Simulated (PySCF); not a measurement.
# KLi (Lithium Potassium) at BLYP/def2-TZVP

Aim: the energy change on altering one bond length of KLi (Lithium Potassium) at BLYP/def2-TZVP, from 2 runs. Input form: a Python script.

The results are computed with PySCF 2.14.0.

4 further runs of the same task are left out: 4 set aside as unsound or not needed.

## Step 1: Starting point

KLi: 2 atoms, total charge 0, spin state singlet. As SMILES, `[Li][K]`. Geometry: the measured bond length.

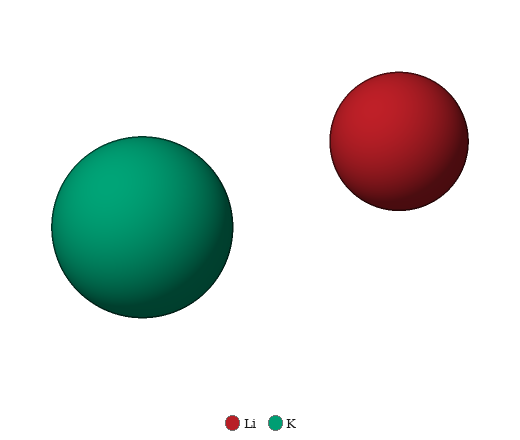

The structure, seen from a chosen angle (lithium red, potassium teal).

## Step 2: The energy at BLYP/def2-TZVP

input.py reads:

```python
# Lithium Potassium
from pyscf import gto, dft

molecule = gto.M(
    atom='''
Li     0.000000     0.000000     0.000000
K      0.000000     0.000000     6.179404
''',
    spin=0,
    verbose=3,
    max_memory=1860,
    basis='def2-tzvp',
    unit='bohr',
)

mf = dft.RKS(molecule)
mf.xc = 'blyp'
mf.grids.level = 5
mf.conv_tol = 1e-10
mf.kernel()
if not mf.converged:
    mf = mf.newton().run(mf.mo_coeff, mf.mo_occ)

e_tot = mf.e_tot
print('Final energy', e_tot)
```

On the command line:

```
$ OMP_NUM_THREADS=1 python input.py
```

Log:

```text
converged SCF energy = -607.413715955153
Final energy -607.4137159551528
```

Wall time 1.2 s (1 thread of AMD EPYC 9R45 (Zen 5), shared host); peak memory 0.24 GiB.

## Step 3: The distorted shape at the same level

geometry.xyz reads:

```xyz
2

Li     0.000000     0.000000    -0.981000
K      0.000000     0.000000     3.270000
```

run.py reads:

```python
from pyscf import gto, dft

system = gto.M(
    atom='geometry.xyz',
    basis='def2-tzvp',
    verbose=3,
    max_memory=1860,
    charge=0,
)

ks = dft.RKS(system, xc='blyp')
ks.grids.level = 5
ks.conv_tol = 1e-10
ks.kernel()
if not ks.converged:
    ks = ks.newton().run(ks.mo_coeff, ks.mo_occ)

e_final = ks.e_tot
print('E = %.10f Eh' % e_final)
```

On the command line:

```
$ OMP_NUM_THREADS=1 python run.py
```

Log:

```text
converged SCF energy = -607.407291891822
E = -607.4072918918 Eh
```

Wall time 1.3 s (1 thread of AMD EPYC 9R45 (Zen 5), shared host); peak memory 0.24 GiB.

## Step 4: Outcome

At BLYP/def2-TZVP:

```
                                                          quantity          value
                                         first shape: total energy  -607.41372 Eh
                                        first shape: dipole moment         2.18 D
                                          first shape: HOMO energy       -2.73 eV
                                          first shape: LUMO energy       -1.61 eV
                                        first shape: HOMO–LUMO gap        1.11 eV
                                     distorted shape: total energy  -607.40729 Eh
                                    distorted shape: dipole moment         2.65 D
                                      distorted shape: HOMO energy       -2.61 eV
                                      distorted shape: LUMO energy       -1.89 eV
                                    distorted shape: HOMO–LUMO gap        0.71 eV
energy change with the Li1–K2 bond stretched from 3.270 to 4.251 Å       0.175 eV
```

In words: With the Li1–K2 bond stretched from 3.270 to 4.251 Å the energy rises by 0.17 eV (4.0 kcal/mol). The first shape isn't relaxed at this level, so the change isn't measured from a minimum.
